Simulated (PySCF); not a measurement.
# Atomic calculation, with input and output: Er⁺

System: Er⁺, configuration 1s2 2s2 2p6 3s2 3p6 3d10 4s2 4p6 4d10 4f11 5s2 5p6 6s1 7s1, multiplicity 6.
Method: unrestricted PBE0, ANO-RCC-VTZP, spin-free X2C-1e, Gaussian nucleus (PySCF).

The input:
```python
from pyscf import gto, scf, dft, mp, cc
import basis_set_exchange as bse
mol = gto.M(atom="Er 0 0 0", charge=1, spin=5, symmetry="D2h",
            basis=gto.basis.parse(bse.get_basis("ANO-RCC-VTZP", elements=["Er"], fmt="nwchem")),
            nucmod="G")
mf = dft.UKS(mol, xc="PBE0").sfx2c1e()
mf.irrep_nelec = {'Ag': (11, 9), 'B1g': (2, 2), 'B2g': (2, 2), 'B3g': (2, 2), 'Au': (1, 1), 'B1u': (6, 6), 'B2u': (6, 5), 'B3u': (6, 4)}
mf.kernel()
```

The script is an equivalent of what the driver set up; the driver started from orbitals of its own, so the log can be shorter than this script's would be, and it computed the properties (radii, ⟨L²⟩, response) afterwards. It held the occupations shell by shell, which the script's counts by irreducible representation don't always enforce.

Log (extracts):
```
damping factor = 0
level_shift factor = 0
DIIS = <class 'pyscf.scf.diis.CDIIS'>
diis_start_cycle = 1
diis_space = 10
diis_damp = 0
SCF conv_tol = 1e-09
SCF conv_tol_grad = None
number electrons alpha = 36  beta = 31
XC functionals = PBE0
    C. Adamo and V. Barone.,  J. Chem. Phys. 110, 6158 (1999)
    M. Ernzerhof and G. E. Scuseria.,  J. Chem. Phys. 110, 5029 (1999)
cycle= 1 E= -13084.7624294365  delta_E= -0.0144  |g|= 0.327  |ddm|= 0.175
cycle= 2 E= -13084.7430482156  delta_E= 0.0194  |g|= 0.575  |ddm|= 0.142
cycle= 3 E= -13084.771800786  delta_E= -0.0288  |g|= 0.00243  |ddm|= 0.0905
cycle= 4 E= -13084.7718021145  delta_E= -1.33e-06  |g|= 0.00197  |ddm|= 0.00191
cycle= 5 E= -13084.771802805  delta_E= -6.9e-07  |g|= 0.000208  |ddm|= 0.00195
cycle= 6 E= -13084.7718031547  delta_E= -3.5e-07  |g|= 0.000166  |ddm|= 0.00199
cycle= 7 E= -13084.7718023124  delta_E= 8.42e-07  |g|= 0.000108  |ddm|= 0.00548
cycle= 8 E= -13084.7718017133  delta_E= 5.99e-07  |g|= 9.42e-06  |ddm|= 0.00992
cycle= 9 E= -13084.7718017135  delta_E= -1.27e-10  |g|= 2.27e-06  |ddm|= 9.86e-05
converged SCF energy = -13084.7718017135  <S^2> = 8.7510735  2S+1 = 6.0003578
```

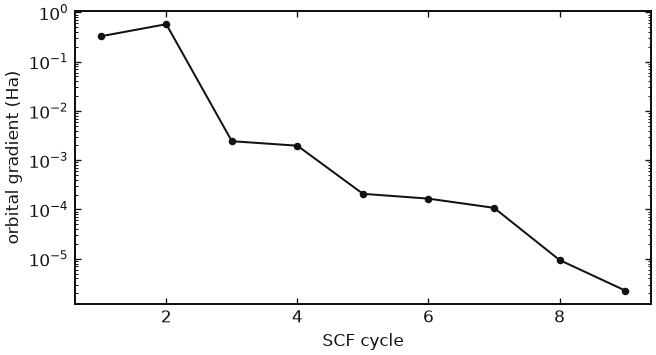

Convergence: orbital gradient against the SCF cycle. The residual falls almost steadily, with no more than small rises or pauses. It goes from 0.33 to 2.3×10⁻⁶ in 9 steps.

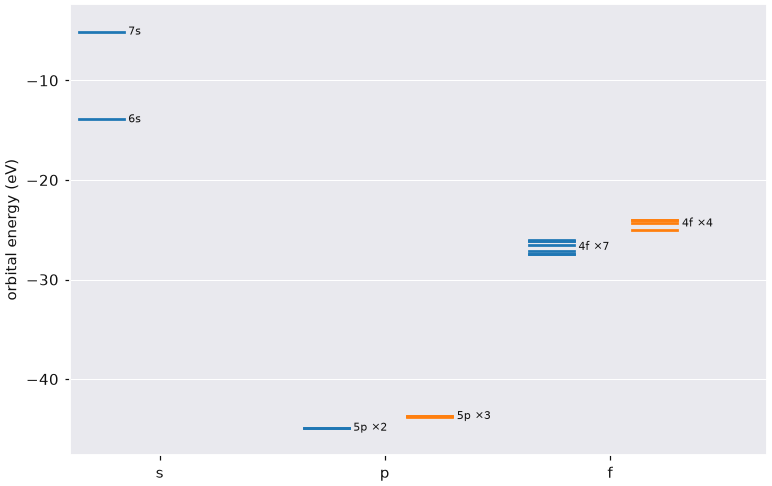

Orbital energies of the mean field, from the top down to −44.9 eV, by angular momentum, α spin at the left of each column and β at the right; ×n counts the orbitals under one label. Empty levels that the record names by l alone aren't drawn. The highest filled orbital is 7s α at −5.10 eV, the lowest empty one f β at −15.3 eV.

Results in brief:

| quantity | value |
| --- | --- |
| outcome | converged |
| total energy | −13084.7718 hartree |
| ⟨S²⟩ | 8.751 |
| ⟨L²⟩ | 34.01 |
| SCF iterations | 9 |
| hardware | 1 CPU thread, shared host |
| CPU time | 9.2 s (integrals apart) |

Remarks:

The driver held the occupations shell by shell, and empty d and p levels lie below the filled 7s. The script shown fixes the counts by irreducible representation only, so by itself it can fall to another configuration. This is not the ground configuration of the species. ⟨L²⟩ departs from that of the intended term, so the determinant mixes terms.
